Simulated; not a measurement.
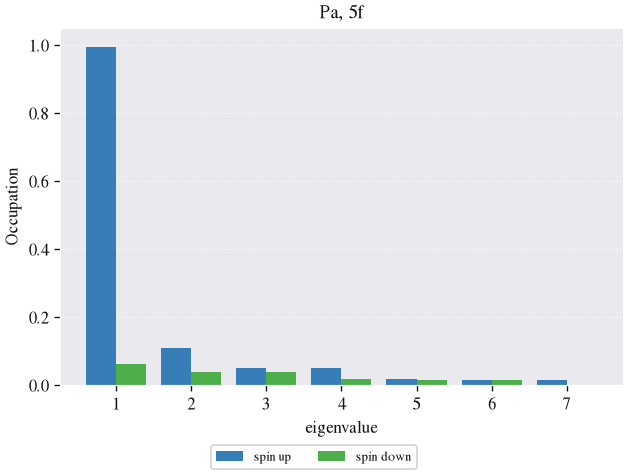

Eigenvalues of the local occupation matrix of the f shell (Löwdin-orthogonalised atomic projectors).

Calculation on PaAgSe2, space group R-3m, 4 atoms in the cell, NaFeO2 type; a = 8.59 Å, b = 8.59 Å, c = 8.59 Å, α = 30.44°, β = 30.44°, γ = 30.44°.

Level of theory: DFT PBE+U, scalar-relativistic, plane waves, PAW, Ueff = 4 eV on Pa f, spin-polarised, 4×4×4 k mesh, 420 eV cutoff, Gaussian smearing of 0.05 eV.

How many states of the shell are filled, counting eigenvalues over 0.6?

Counting eigenvalues over 0.6 as filled, Pa has 1 filled f state (f¹), 1 up and 0 down; the eigenvalues sum to 1.4. The small eigenvalues come from mixing with neighbours' orbitals.

Start of the run: from atoms. Such runs often end in metastable states, so this need not be the lowest one. The atoms aren't at rest in this cell (largest force 0.6 eV/Å), so the relaxed material can differ. The k mesh is coarse for this system. The cell is at −6 GPa in this functional. Spin-orbit coupling is left out, which matters for Pa.

Timing: the PBE+U single point behind this (4 atoms in its input) took 3.4 min of wall time on 4 threads of Arm Neoverse N1, with a peak memory of 1.4 GiB. The host was shared, so the time is rough. The program was a development build.
